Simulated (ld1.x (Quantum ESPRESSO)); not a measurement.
**Pseudopotential generation for manganese: ultrasoft, LDA (PW92)**

Do these settings give a usable potential? It is generated, then checked for transferability, scattering, ghosts and hardness.

The numbers are computed with ld1.x (Quantum ESPRESSO) 7.5 (LDA (PW92), scalar-relativistic, spin-unpolarised reference atom).

## Step 1: The atom and the settings

Typed settings, in words:

| Item | Value |
| --- | --- |
| element | manganese (Mn, Z = 25) |
| type | ultrasoft |
| frozen core | [Ar] |
| valence charge | 7 |
| reference configuration | 3d5 4s0 4p0 (charge +2) |
| partial waves | 4s (bound, empty): rcut 1.65, rcutus 1.95 bohr; 4s channel at -0.95 Ry: rcut 1.65, rcutus 1.95 bohr; 4p (bound, empty): rcut 0.90, rcutus 1.15 bohr; 4p channel at 3.2 Ry: rcut 0.90, rcutus 1.15 bohr; 3d (bound): rcut 2.05, rcutus 2.20 bohr; 3d channel at 0.95 Ry: rcut 2.05, rcutus 2.20 bohr |
| local potential | all-electron potential smoothed inside 1.20 bohr (lloc = -2) |
| core correction | not asked for |
| augmentation charge | built from norm-conserving waves at rcut, not smoothed further |

## Step 2: Generation

Mn.in

```
 &input
   title='Mn', zed=25., rel=1, dft='PW', iswitch=3,
   config='[Ar] 3d5 4s0 4p0',
   nld=3, rlderiv=2.40, eminld=-4.0, emaxld=5.0, deld=0.02
 /
 &inputp
   pseudotype=3, tm=.true., lloc=-2, rcloc=1.20,
   nlcc=.false.,
   file_pseudopw='Mn.UPF', file_wfcaegen='ae.wfc', file_wfcncgen='nc.wfc', file_beta='beta', file_chi='chi', file_wfcusgen='us.wfc'
 /
6
4S  1  0   0.00   0.00  1.65  1.95  0.0
4S  1  0   0.00  -0.95  1.65  1.95  0.0
4P  2  1   0.00   0.00  0.90  1.15  0.0
4P  2  1   0.00   3.20  0.90  1.15  0.0
3D  3  2   5.00   0.00  2.05  2.20  0.0
3D  3  2   0.00   0.95  2.05  2.20  0.0
 &test
   configts(1)='3d5 4s0 4p0'
 /
```

Launch:

```sh
ld1.x < Mn.in > Mn.out
```

The output, Mn.out (without the banner and most projector matrices):

```text
     Program LD1 v.7.5
     --------------------------- All-electron run ----------------------------

     Mn
     scalar relativistic calculation

     atomic number is 25.00
     dft =PW   lsd =0 sic =0 latt =0  beta=0.20 tr2=1.0E-14
     Exchange-correlation= PW
                           (   1   4   0   0   0   0   0)
     mesh =1187 r(mesh) = 100.09544 a.u. xmin = -7.00 dx = 0.01250
     1 Ry =  13.60569312 eV, c = 137.03599908

     n l     nl                  e(Ry)          e(Ha)          e(eV)
     1 0     1S 1( 2.00)      -472.7971      -236.3986     -6432.7327
     2 0     2S 1( 2.00)       -55.8495       -27.9248      -759.8715
     2 1     2P 1( 6.00)       -47.5885       -23.7942      -647.4743
     3 0     3S 1( 2.00)        -7.5933        -3.7967      -103.3126
     3 1     3P 1( 6.00)        -5.3216        -2.6608       -72.4038
     3 2     3D 1( 5.00)        -1.8097        -0.9048       -24.6217
     4 0     4S 1( 0.00)        -1.4390        -0.7195       -19.5779
     4 1     4P 1( 0.00)        -1.0218        -0.5109       -13.9027

     final scf error:  5.5E-15 reached in  27 iterations

     Etot =   -2310.481058 Ry,   -1155.240529 Ha,  -31435.696246 eV

     Ekin =    2334.904834 Ry,    1167.452417 Ha,   31767.998645 eV
     Encl =   -5490.154790 Ry,   -2745.077395 Ha,  -74697.361276 eV
     Eh   =     943.437886 Ry,     471.718943 Ha,   12836.126360 eV
     Exc  =     -98.668988 Ry,     -49.334494 Ha,   -1342.459976 eV

     normalization and overlap integrals

     s(1S/1S) =  1.000000  <r> =   0.0610  <r2> =    0.0050  r(max) =   0.0400
     s(2S/2S) =  1.000000  <r> =   0.2801  <r2> =    0.0927  r(max) =   0.2331
     s(2P/2P) =  1.000000  <r> =   0.2474  <r2> =    0.0753  r(max) =   0.1885
     s(3S/3S) =  1.000000  <r> =   0.8538  <r2> =    0.8421  r(max) =   0.7361
     s(3P/3P) =  1.000000  <r> =   0.9051  <r2> =    0.9666  r(max) =   0.7547
     s(3D/3D) =  1.000000  <r> =   1.1471  <r2> =    1.6999  r(max) =   0.7547
     s(4S/4S) =  1.000000  <r> =   2.5600  <r2> =    7.4236  r(max) =   2.2392
     s(4P/4P) =  1.000000  <r> =   3.0366  <r2> =   10.4981  r(max) =   2.6343

     ------------------------ End of All-electron run ------------------------

     --------------------- Generating US pseudopotential ---------------------

      Generating local potential from pseudized AE potential:
      Matching radius rcloc =   1.2000
      Enforcing V''(0)=0 (lloc=-2)

      Local pseudo, rcloc= 1.199 Estimated cut-off energy=    21.92 Ry

      Wfc   4S  rcut= 1.659  Using Troullier-Martins method
      Wfc-us  4S rcutus= 1.927  Estimated cut-off energy=    32.42 Ry

      Wfc   4S  rcut= 1.659  Using Troullier-Martins method
      Wfc-us  4S rcutus= 1.927  Estimated cut-off energy=    11.71 Ry

      Wfc   4P  rcut= 0.910  Using Troullier-Martins method
      Wfc-us  4P rcutus= 1.140  Estimated cut-off energy=    92.40 Ry

      Wfc   4P  rcut= 0.910  Using Troullier-Martins method
      Wfc-us  4P rcutus= 1.140  Estimated cut-off energy=   115.78 Ry

      Wfc   3D  rcut= 2.026  Using Troullier-Martins method
      Wfc-us  3D rcutus= 2.184  Estimated cut-off energy=    24.96 Ry

      Wfc   3D  rcut= 2.026  Using Troullier-Martins method
      Wfc-us  3D rcutus= 2.184  Estimated cut-off energy=    22.65 Ry

     ------------------- End of pseudopotential generation -------------------

     [... the all-electron block is printed once more ...]


     Computing logarithmic derivative in   2.39862

       Warning: n=3, l=2 expected 0 nodes, found 1
       Setting wfc to zero for this iteration
       (This warning will only be printed once per wavefunction)

       Warning: n=1, l=0 expected 0 nodes, found 1
       Setting wfc to zero for this iteration
       (This warning will only be printed once per wavefunction)

       Zero norm: self consistency problem; state:  2 (l=  0, j=0.0)

       Warning: n=2, l=1 expected 0 nodes, found 1
       Setting wfc to zero for this iteration
       (This warning will only be printed once per wavefunction)

       Zero norm: self consistency problem; state:  3 (l=  1, j=0.0)
     Computing logarithmic derivative in   2.39862
     Computing the partial wave expansion
     R is outside the sphere for l=    0 j= 0.00
     R is outside the sphere for l=    0 j= 0.00
     R is outside the sphere for l=    1 j= 0.00
     R is outside the sphere for l=    1 j= 0.00
     R is outside the sphere for l=    2 j= 0.00
     R is outside the sphere for l=    2 j= 0.00

     ---------------------- Testing the pseudopotential ----------------------

     Mn
     scalar relativistic calculation

     atomic number is 25.00   valence charge is  7.00
     dft =PW   lsd =0 sic =0 latt =0  beta=0.20 tr2=1.0E-14
     mesh =1187 r(mesh) = 100.09544 xmin = -7.00 dx = 0.01250

     n l     nl             e AE (Ry)        e PS (Ry)    De AE-PS (Ry)
     3 2     3D   1( 5.00)       -1.80966       -2.12886        0.31920  !
     1 0     4S   1( 0.00)       -1.43895       -1.43895        0.00000
     2 1     4P   1( 0.00)       -1.02183       -1.02183        0.00000

     eps = 7.3E-16  iter =  8

     Etot =   -2310.481058 Ry,   -1155.240529 Ha,  -31435.696246 eV
     Etotps =   -27.985247 Ry,     -13.992624 Ha,    -380.758686 eV

     Ekin =       7.628698 Ry,       3.814349 Ha,     103.793724 eV
     Encl =     -69.899622 Ry,     -34.949811 Ha,    -951.032810 eV
     Ehrt =      18.918094 Ry,       9.459047 Ha,     257.393787 eV
     Ecxc =      -5.083446 Ry,      -2.541723 Ha,     -69.163813 eV
     Epseu=      20.451029 Ry,      10.225515 Ha,     278.250426 eV

     ---------------------- End of pseudopotential test ----------------------
```

Run time: 2.3 s. Hardware: 1 thread of Neoverse-V2, shared host. (Generation and the later configuration tests together.)

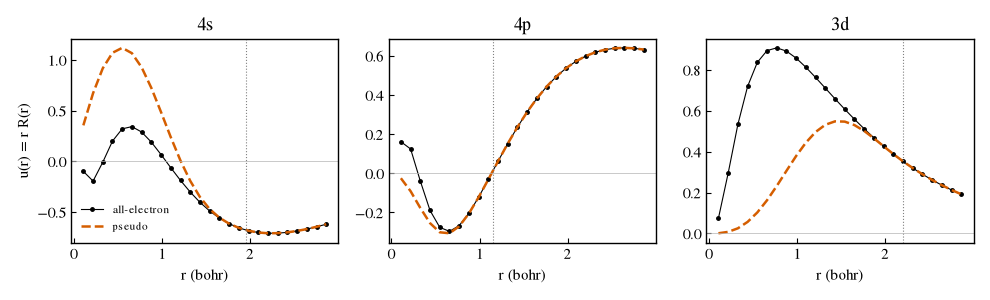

All-electron and pseudo partial waves (4s, 4p, 3d), with the matching radii dotted. The curves join 26 sampled radii, too few to resolve the innermost nodes.

(Continued in part 2 of 2.)
